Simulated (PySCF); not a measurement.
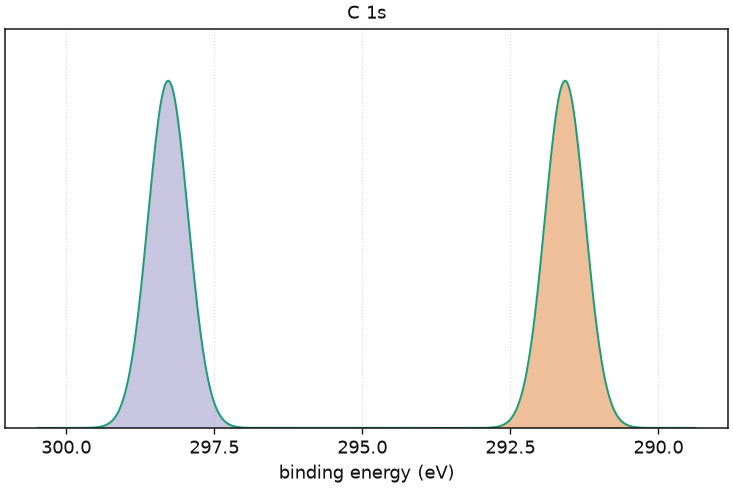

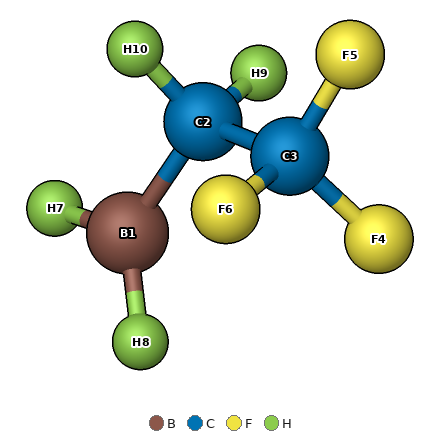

Simulated XPS of C₂H₄BF₃, SMILES BCC(F)(F)F. Vertical core-electron binding energies by ΔSCF (SCAN, pcX-1 on the ionised atom, pcseg-1 elsewhere, spin-free X2C; PySCF 2.14.0, at a PBE0-D3(BJ)/def2-SVP geometry (no frequency check)), gas phase, against the vacuum level. One atom of each kind was ionised; within a panel, areas follow the number of like atoms, Gaussians of 0.8 eV full width. Only the regions named are shown.

Question: Assign the components.

Answer:
| level | atoms | binding energy (eV) |
| --- | --- | --- |
| C 1s | C3 | 298.3 |
| C 1s | C2 | 291.6 |

Question: How large is the chemical shift across the C 1s region?

Answer: 6.7 eV, from C2 at 291.6 eV to C3 at 298.3 eV.

Time and hardware: the PySCF run behind this (10 atoms in its input) took 30 s on one thread of Arm Neoverse N1, with a peak memory of 0.51 GiB. The host was shared with other jobs.
